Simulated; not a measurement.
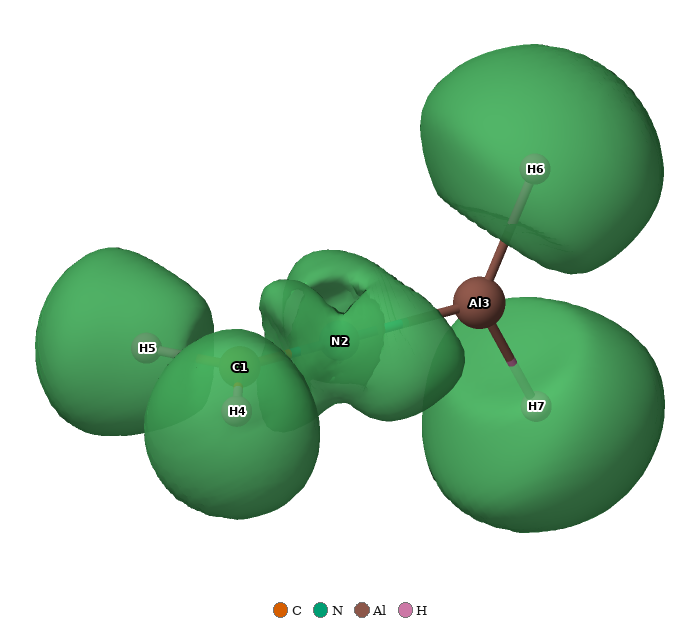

*CH4AlN. Isosurface of the electron localisation function at 0.75 (green), seen at a tilt. Core shells and regions of very low density are left out.*

Computed with an electronic-structure code, RKS PBE-D4/def2-SVP.

```xyz
7

C    -1.2351   -0.1947   -0.8375
N    -0.1981   -0.0432   -0.1433
Al    1.2634    0.1766    0.8317
H    -2.0666   -0.8864   -0.5435
H    -1.4050    0.3508   -1.8017
H     1.2136    1.3158    1.9435
H     2.4888   -0.7869    0.5051
```

Question: Describe the localisation domains.

Answer: The ELF exceeds this value in four regions around hydrogen nuclei and one region on N in which the atom's valence shell and bonds are merged.

Values along some short contacts:
C–N (1.26 Å): the ELF peaks at about 0.90 between the atoms (a multiple bond). Al–N (1.77 Å): the ELF peaks at about 0.90 in the valence shell of N, 0.6 Å from its nucleus, and is about 0.50 at the midpoint.

Timing: the PBE-D4/def2-SVP relaxation behind this (7 atoms in its input) took 24 s of wall time on one thread of Arm Neoverse V1. The host was shared, and the program was a development build.
